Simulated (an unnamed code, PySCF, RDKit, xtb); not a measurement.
# AlGeH5O2: a search for the lowest isomer, part 2 of 3

Only the formula AlGeH5O2 is given. Aim: find the structure of lowest free energy at 298.15 K, then its properties.

xtb, the unnamed code and PySCF; isolated molecules.

**7. After refinement**

```
label     spin  r2SCAN-D4/def2-SVP (kcal/mol)  PBE0-D3(BJ)/pcseg-1, relaxed (kcal/mol)  time       note
c549a  singlet                            2.9                                      0.0  30 s           
c916a  singlet                            0.0                                      4.2  73 s           
c472c  singlet                           14.3                                     14.0  37 s           
 c539  singlet                           19.5                                     15.4  41 s  H-bridged
```

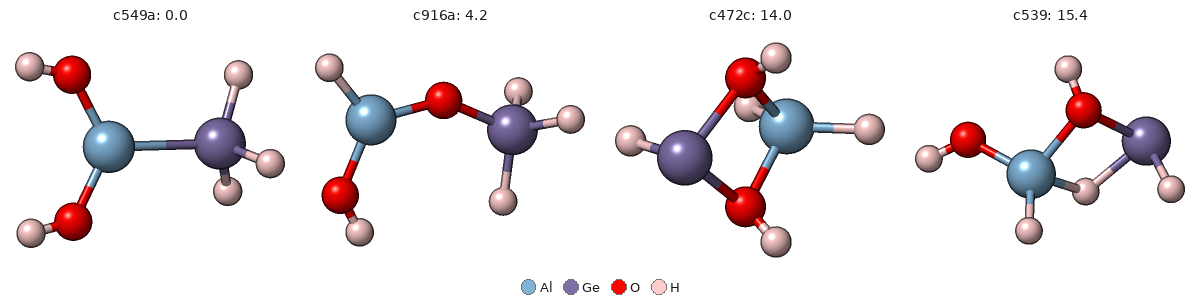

The relaxed structures, with energies at PBE0-D3(BJ)/pcseg-1 in kcal/mol.

**8. Are they minima? Harmonic frequencies**

The lowest few in one piece go on as finalists (c539 drops out). Harmonic vibrations at PBE0-D3(BJ)/pcseg-1 test each finalist and give the zero-point energy and the thermal terms. The first, c549a:

File input.yaml:

```yaml
crystal:
  periodic: [false, false, false]
  atoms:
    - {symbol: Al, position_ang: [-0.081778, 0.826291, -0.014227]}
    - {symbol: Ge, position_ang: [-1.004866, -1.433522, -0.194460]}
    - {symbol: O, position_ang: [-0.638364, 1.807552, 1.266407]}
    - {symbol: O, position_ang: [1.084275, 1.322294, -1.157550]}
    - {symbol: H, position_ang: [-0.394935, 2.702267, 1.512597]}
    - {symbol: H, position_ang: [1.557203, 2.153541, -1.234559]}
    - {symbol: H, position_ang: [-0.375853, -2.365161, 0.858447]}
    - {symbol: H, position_ang: [-0.742053, -2.055524, -1.575949]}
    - {symbol: H, position_ang: [-2.524214, -1.440620, 0.048659]}
basis:
  gaussian: {orbitals: pcseg-1.json}
hamiltonian: {xc: {name: PBE0}, dispersion: d3bj}
scf: {lower_state_search: off}
phonons: {}
```

The basis set pcseg-1 is read from a file made from the Basis Set Exchange's data (not shown).

The run is started by

```
$ dft run input.yaml --threads 2 --pin off --max-ram 4350MiB --events-out events.jsonl --progress --plain --runs-dir runs
```

What it wrote, shortened:

```text
Warning: RAYON_NUM_THREADS=2 ignored (pool sized by the plan → 2); use --threads N
Functional definition: PBE0
  name "PBE0"
[...]
997 factors; integrals over basis functions are off by at most 3.5e-4 eV
[...]
mean field -67271.41655717 eV, -2472.1789602722 hartree, gradient 6.0e-6 eV, S^2 0.000000; 0 other end points of the search recorded, 0 dependent functions left out
[...]
Atom 7 at    -0.742053    -2.055524    -1.575949 Å, force     0.000049    -0.000062    -0.000017 eV/Å
Atom 8 at    -2.524214    -1.440620     0.048659 Å, force    -0.000041    -0.000144    -0.000048 eV/Å
Dipole moment:     0.206180     0.503218     0.042266 e Å
Vibrations: 6.67 110.89 187.30 193.37 288.74 342.45 359.44 435.34 437.65 465.97 553.91 779.14 819.42 889.65 892.36 914.11 2140.83 2149.25 2156.06 3961.69 3965.20 cm⁻¹, zero-point energy 1.366892 eV
Checks for a lower state left out: stability, starts, cluster_reference, orbital_swaps, neighbouring_geometries, increment
```

Wall time 91 s (2 threads of Intel Xeon at 2.70GHz, shared host).

**9. Zero-point energy and free-energy terms**

At 298.15 K and 1 atm, ideal gas, rigid rotor and harmonic oscillator:

```
label                   SMILES     spin  point group  lowest mode (cm⁻¹)  zero-point (kcal/mol)  G − E (kcal/mol)
c549a     [OH][Al]([OH])[GeH3]  singlet           C1                   7                   31.5               9.2
c916a       [OH][AlH][O][GeH3]  singlet           Cs                  33                   30.3               9.0
c472c  [OH]1[AlH2][OH][GeH]1 ‡  singlet           Cs                 106                   32.2              13.1
```

Chiral structures get −RT ln 2 for their mirror image.

‡ marks the bonded skeleton alone, with all bonds drawn single: no Lewis structure was assigned that passes a check against the bond lengths.

**10. The final energy**

Single points at CCSD(T)/def2-SVP + MP2/def2-TZVPP - MP2/def2-SVP on the refined geometries decide the order.

c549a, CCSD(T)/def2-SVP:

input.yaml, as its differences from that of step 8:

```diff
@@ -13,5 +13,6 @@
 basis:
-  gaussian: {orbitals: pcseg-1.json}
-hamiltonian: {xc: {name: PBE0}, dispersion: d3bj}
-scf: {lower_state_search: off}
-phonons: {}
+  gaussian:
+    orbitals: def2-SVP
+correlation:
+  method: ccsd_t
+  frozen_orbitals: {Ge: 9, O: 1, H: 0, Al: 5}
```

The run is started by

```
$ dft run input.yaml --threads 2 --pin off --max-ram 4350MiB --events-out events.jsonl --progress --plain --runs-dir runs
```

What it wrote, shortened:

```text
Warning: RAYON_NUM_THREADS=2 ignored (pool sized by the plan → 2); use --threads N
Functional definition: HF
  name "HF"
[...]
989 factors; integrals over basis functions are off by at most 1.4e-3 eV
[...]
mean field -67200.56586838 eV, -2469.5752454835 hartree, gradient 2.3e-6 eV, S^2 0.000000; 0 other end points of the search recorded, 0 dependent functions left out
16 core orbitals not correlated: weight in the atoms' cores, before any rotation towards them, 1.000 or more for the frozen orbitals, at most 0.000 for the correlated occupied ones
reference -67200.56586838 eV, -2469.5752454835 hartree; 17, 17 occupied and 70, 70 virtual orbitals, 989 factors
second order -18.33569455 eV of doubles, -0.00000000 eV of singles
cycle   1  -18.38834534 eV  change   -5.3e-2 eV  update   1.1e-1
[...]
cycle   9  -19.02175146 eV  change   -1.6e-5 eV  update   1.6e-5
perturbative correction -0.43686523 eV, -0.0160545011 hartree
Total energy: -67220.02448507 eV, -2470.2903364572 hartree
```

It took 8.1 s on 2 threads of Intel Xeon at 2.70GHz, shared host.

**11. c549a at MP2/def2-TZVPP**

input.yaml, as its differences from that of step 10:

```diff
@@ -14,5 +14,5 @@
   gaussian:
-    orbitals: def2-SVP
+    orbitals: def2-TZVPP
 correlation:
-  method: ccsd_t
+  method: mp2
   frozen_orbitals: {Ge: 9, O: 1, H: 0, Al: 5}
```

The run is started by

```
$ dft run input.yaml --threads 2 --pin off --max-ram 4350MiB --events-out events.jsonl --progress --plain --runs-dir runs
```

What it wrote, shortened:

```text
Warning: RAYON_NUM_THREADS=2 ignored (pool sized by the plan → 2); use --threads N
[... 2 set-up lines as earlier in the session ...]
[...]
1364 factors; integrals over basis functions are off by at most 1.0e-3 eV
[...]
mean field -67215.49155861 eV, -2470.1237544824 hartree, gradient 2.1e-6 eV, S^2 0.000000; 0 other end points of the search recorded, 0 dependent functions left out
16 core orbitals not correlated: weight in the atoms' cores, before any rotation towards them, 1.000 or more for the frozen orbitals, at most 0.000 for the correlated occupied ones
reference -67215.49155861 eV, -2470.1237544824 hartree; 17, 17 occupied and 189, 189 virtual orbitals, 1364 factors
second order -22.47183159 eV of doubles, -0.00000000 eV of singles
Total energy: -67237.96339020 eV, -2470.9495790614 hartree
```

Wall time 5.4 s (2 threads of Intel Xeon at 2.70GHz, shared host).

**12. c916a at CCSD(T)/def2-SVP**

File input.yaml:

```yaml
crystal:
  periodic: [false, false, false]
  atoms:
    - {symbol: Al, position_ang: [-0.118885, -0.367385, 1.519194]}
    - {symbol: Ge, position_ang: [-0.216128, -0.391897, -1.812908]}
    - {symbol: O, position_ang: [0.939870, -1.642084, 1.928078]}
    - {symbol: O, position_ang: [-0.496519, 0.024291, -0.092280]}
    - {symbol: H, position_ang: [1.401908, -2.232323, 1.328639]}
    - {symbol: H, position_ang: [-0.748679, 0.451819, 2.698117]}
    - {symbol: H, position_ang: [-1.574249, -0.759252, -2.426012]}
    - {symbol: H, position_ang: [0.754532, -1.586612, -1.886441]}
    - {symbol: H, position_ang: [0.391920, 0.842240, -2.492927]}
basis:
  gaussian:
    orbitals: def2-SVP
correlation:
  method: ccsd_t
  frozen_orbitals: {Ge: 9, O: 1, H: 0, Al: 5}
```

The run is started by

```
$ dft run input.yaml --threads 2 --pin off --max-ram 4350MiB --events-out events.jsonl --progress --plain --runs-dir runs
```

What it wrote, shortened:

```text
Warning: RAYON_NUM_THREADS=2 ignored (pool sized by the plan → 2); use --threads N
[... 2 set-up lines as earlier in the session ...]
[...]
987 factors; integrals over basis functions are off by at most 1.3e-3 eV
[...]
mean field -67200.87206749 eV, -2469.5864980932 hartree, gradient 2.2e-6 eV, S^2 0.000000; 0 other end points of the search recorded, 0 dependent functions left out
16 core orbitals not correlated: weight in the atoms' cores, before any rotation towards them, 1.000 or more for the frozen orbitals, at most 0.000 for the correlated occupied ones
reference -67200.87206749 eV, -2469.5864980932 hartree; 17, 17 occupied and 70, 70 virtual orbitals, 987 factors
second order -18.24896019 eV of doubles, -0.00000000 eV of singles
cycle   1  -18.21693654 eV  change    3.2e-2 eV  update   1.1e-1
[...]
cycle   9  -18.89666817 eV  change   -1.2e-5 eV  update   1.6e-5
perturbative correction -0.43260982 eV, -0.0158981175 hartree
Total energy: -67220.20134548 eV, -2470.2968359574 hartree
```

Wall time 8.4 s (2 threads of Intel Xeon at 2.70GHz, shared host).

**13. The ranking**

Energies in kcal/mol from c916a; G adds the thermal terms to the CCSD(T)/def2-SVP + MP2/def2-TZVPP - MP2/def2-SVP energy. The columns left of the relaxed level are at the tight-binding geometries.

```
label                   SMILES     spin  GFN2-xTB  HF/STO-3G  r2SCAN-D4/def2-SVP  PBE0-D3(BJ)/pcseg-1  HF/def2-SVP  MP2/def2-SVP  CCSD(T)/def2-SVP + MP2/def2-TZVPP - MP2/def2-SVP     G  share at equilibrium     T1
c916a       [OH][AlH][O][GeH3]  singlet       0.0        0.0                 0.0                  0.0          0.0           0.0                                               0.0   0.0                97.1 %  0.013
c549a     [OH][Al]([OH])[GeH3]  singlet      14.0       12.4                 2.9                 -4.2          7.1           5.1                                               1.9   2.1                 2.9 %  0.013
c472c  [OH]1[AlH2][OH][GeH]1 ‡  singlet      -2.3       -5.0                14.3                  9.7         17.1          15.8                                              18.0  22.1               < 0.1 %  0.012
```

‡ marks the bonded skeleton alone, with all bonds drawn single: no Lewis structure was assigned that passes a check against the bond lengths.

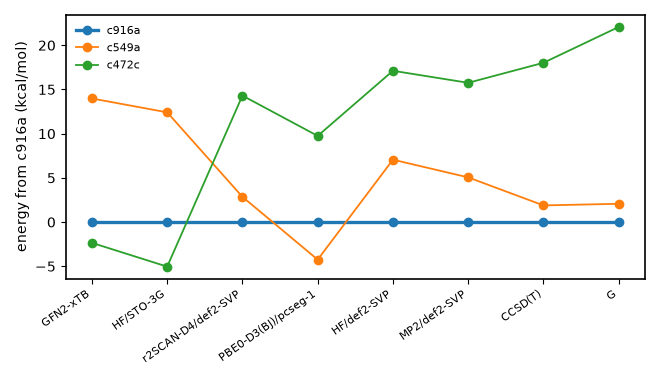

The finalists at each level, measured from c916a.

Lowest found: c916a, `[OH][AlH][O][GeH3]`, a singlet of point group Cs. Bond lengths: Al1–O3 1.707 Å, Al1–O4 1.701 Å, Ge2–O4 1.792 Å, O3–H5 0.960 Å, Al1–H6 1.568 Å, Ge2–H7 1.535 Å, Ge2–H8 1.541 Å, Ge2–H9 1.535 Å. Some angles: O3–Al1–O4 122.5°, Al1–O4–Ge2 145.2°, Al1–O3–H5 127.5°, O3–Al1–H6 117.3°, O4–Al1–H6 120.2°, O4–Ge2–H7 107.5°, O4–Ge2–H8 108.9°, O4–Ge2–H9 107.5°, H7–Ge2–H8 110.7°, H7–Ge2–H9 111.5°.

```xyz
9

Al   -0.1189   -0.3674    1.5192
Ge   -0.2161   -0.3919   -1.8129
O     0.9399   -1.6421    1.9281
O    -0.4965    0.0243   -0.0923
H     1.4019   -2.2323    1.3286
H    -0.7487    0.4518    2.6981
H    -1.5742   -0.7593   -2.4260
H     0.7545   -1.5866   -1.8864
H     0.3919    0.8422   -2.4929
```

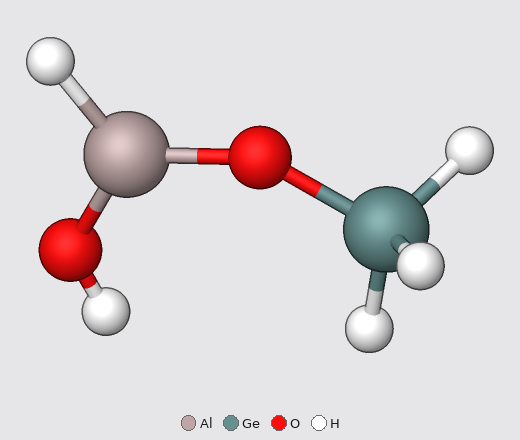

The lowest structure found, seen from a chosen angle (aluminium light grey, germanium teal, oxygen red, hydrogen white).

**14. Density, orbitals and dipole (PBE0/def2-TZVPD)**

input.yaml, as its differences from that of step 12:

```diff
@@ -13,6 +13,4 @@
 basis:
-  gaussian:
-    orbitals: def2-SVP
-correlation:
-  method: ccsd_t
-  frozen_orbitals: {Ge: 9, O: 1, H: 0, Al: 5}
+  gaussian: {orbitals: def2-TZVPD}
+output: {forces: true, orbitals: {seedname: orbitals}}
+hamiltonian: {xc: pbe0}
```

The run is started by

```
$ dft run input.yaml --threads 2 --pin off --max-ram 4350MiB --events-out events.jsonl --progress --plain --runs-dir runs
```

What it wrote, shortened:

```text
Warning: RAYON_NUM_THREADS=2 ignored (pool sized by the plan → 2); use --threads N
[... 2 set-up lines as earlier in the session ...]
[...]
1343 factors; their error is unknown
[...]
mean field -67281.30685400 eV, -2472.5424219768 hartree, gradient 6.3e-5 eV, S^2 0.000000; 0 other end points of the search recorded, 0 dependent functions left out
[...]
reference -67281.30689560 eV, -2472.5424235056 hartree; 33, 33 occupied and 189, 189 virtual orbitals, 1343 factors
[...]
Atom 4 at     1.401908    -2.232323     1.328639 Å, force    -0.158810     0.199090     0.115208 eV/Å
Atom 5 at    -0.748679     0.451819     2.698117 Å, force     0.010897    -0.014001    -0.021138 eV/Å
Atom 6 at    -1.574249    -0.759252    -2.426012 Å, force    -0.022394    -0.002118    -0.009824 eV/Å
Atom 7 at     0.754532    -1.586612    -1.886441 Å, force     0.009193    -0.011614    -0.006976 eV/Å
Atom 8 at     0.391920     0.842240    -2.492927 Å, force     0.006445     0.021710    -0.011451 eV/Å
Dipole moment:     0.092894    -0.130297    -0.391072 e Å
```

Run time: 8.7 s. Hardware: 2 threads of Intel Xeon at 2.70GHz, shared host; peak memory 0.65 GiB.

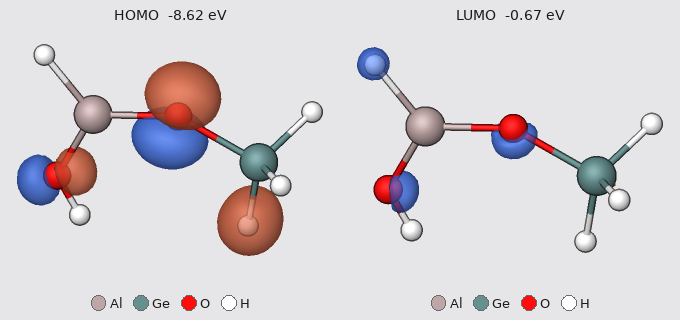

Frontier orbitals of this run, surfaces at ±0.2 Å^-3/2.

**15. Frequencies after a tight-binding relaxation (GFN2-xTB)**

File start.xyz:

```xyz
9
c916a
Al    -0.118885    -0.367385     1.519194
Ge    -0.216128    -0.391897    -1.812908
O      0.939870    -1.642084     1.928078
O     -0.496519     0.024291    -0.092280
H      1.401908    -2.232323     1.328639
H     -0.748679     0.451819     2.698117
H     -1.574249    -0.759252    -2.426012
H      0.754532    -1.586612    -1.886441
H      0.391920     0.842240    -2.492927
```

The run is started by

```
$ xtb start.xyz --gfn 2 --ohess tight
```

What it wrote, shortened:

```text
[...]
         ::                     SUMMARY                     ::
         :::::::::::::::::::::::::::::::::::::::::::::::::::::
         :: total energy             -13.833512422789 Eh    ::
         :: gradient norm              0.000251072210 Eh/a0 ::
         :: HOMO-LUMO gap              5.352420638804 eV    ::
         ::.................................................::
         :: SCC energy               -13.917655204240 Eh    ::
         :: -> isotropic ES            0.072883819667 Eh    ::
         :: -> anisotropic ES          0.004215471860 Eh    ::
         :: -> anisotropic XC         -0.004034386471 Eh    ::
         :: -> dispersion             -0.004072692964 Eh    ::
         :: repulsion energy           0.084142781451 Eh    ::
         :: add. restraining           0.000000000000 Eh    ::
         :: total charge              -0.000000000000 e     ::
         :::::::::::::::::::::::::::::::::::::::::::::::::::::
[...]
          | TOTAL ENERGY              -13.833512422788 Eh   |
          | TOTAL ENTHALPY            -13.779677562932 Eh   |
          | TOTAL FREE ENERGY         -13.821555751247 Eh   |
          | GRADIENT NORM               0.000251161409 Eh/α |
[...]
```

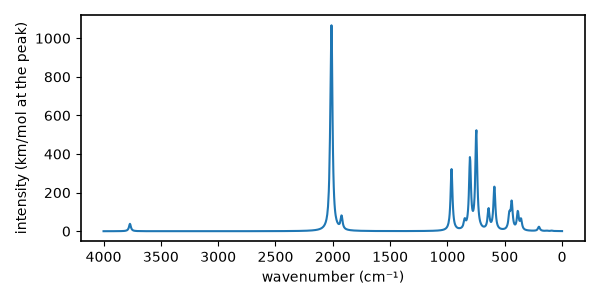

Harmonic infrared spectrum, unscaled, lines broadened by 10 cm⁻¹.

**16. Electronic excitations (TD-PBE0/def2-SVPD)**

An in-house driver calls PySCF's response routines at TD-PBE0/def2-SVPD; it has no typed input.

What it wrote:

```text
coarse grid: 36488 points
cycle   1  E = -2471.7876877613  dE = -4.437e-01  |g| = 1.123e+00  |ddm| = 3.581e+00
cycle   2  E = -2471.1364025350  dE =  6.513e-01  |g| = 2.088e+00  |ddm| = 3.517e+00
cycle   3  E = -2472.0137556028  dE = -8.774e-01  |g| = 1.903e-01  |ddm| = 2.356e+00
cycle   4  E = -2472.0183549059  dE = -4.599e-03  |g| = 1.130e-01  |ddm| = 3.418e-01
cycle   5  E = -2472.0205258096  dE = -2.171e-03  |g| = 3.153e-02  |ddm| = 1.215e-01
cycle   6  E = -2472.0206791227  dE = -1.533e-04  |g| = 3.446e-03  |ddm| = 3.069e-02
cycle   7  E = -2472.0206814339  dE = -2.311e-06  |g| = 5.192e-04  |ddm| = 5.387e-03
final grid: 74208 points
cycle   8  E = -2472.0207378640  dE = -3.991e-09  |g| = 6.652e-04  |ddm| = 3.016e-03
cycle   9  E = -2472.0207377464  dE =  1.175e-07  |g| = 1.036e-03  |ddm| = 1.726e-03
cycle  10  E = -2472.0207379447  dE = -1.983e-07  |g| = 7.153e-05  |ddm| = 1.004e-03
cycle  11  E = -2472.0207379456  dE = -9.113e-10  |g| = 1.663e-05  |ddm| = 9.143e-05
converged SCF energy = -2472.0207379456

Static polarisability (au): isotropic 63.248, principal 56.180 61.233 72.330

Singlet excitations
state   eV       nm        f      main configurations
  1   6.7037    184.9   0.00048   H-1->L 0.95
  2   6.7352    184.1   0.01091   H->L 0.93
  3   7.1765    172.8   0.00204   H->L+1 0.95
  4   7.3985    167.6   0.03379   H-3->L 0.76, H-1->L+2 0.12
  5   7.4931    165.5   0.02029   H-1->L+1 0.68, H->L+2 0.14, H-4->L 0.10
  6   7.5890    163.4   0.04759   H->L+2 0.72, H-1->L+1 0.18
  7   7.6522    162.0   0.01342   H-1->L+2 0.82, H-3->L 0.12
  8   7.8189    158.6   0.04548   H-4->L 0.40, H-2->L 0.26, H-3->L+1 0.17

Triplet excitations (Tamm-Dancoff, eV): 6.3661 6.3870 6.7726
```

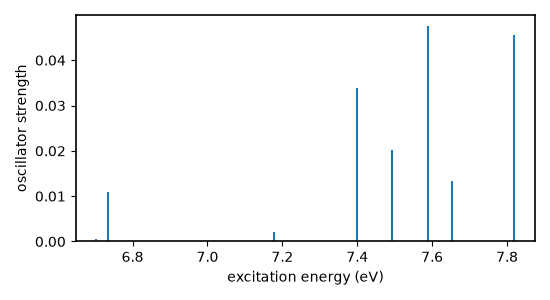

Vertical excitations as sticks.

The roots found:

```
excited state  energy (eV)  strength
            1        6.704    0.0005
            2        6.735    0.0109
            3        7.176    0.0020
            4        7.399    0.0338
            5        7.493    0.0203
            6        7.589    0.0476
            7        7.652    0.0134
            8        7.819    0.0455
```

[end of part 2 of 3]
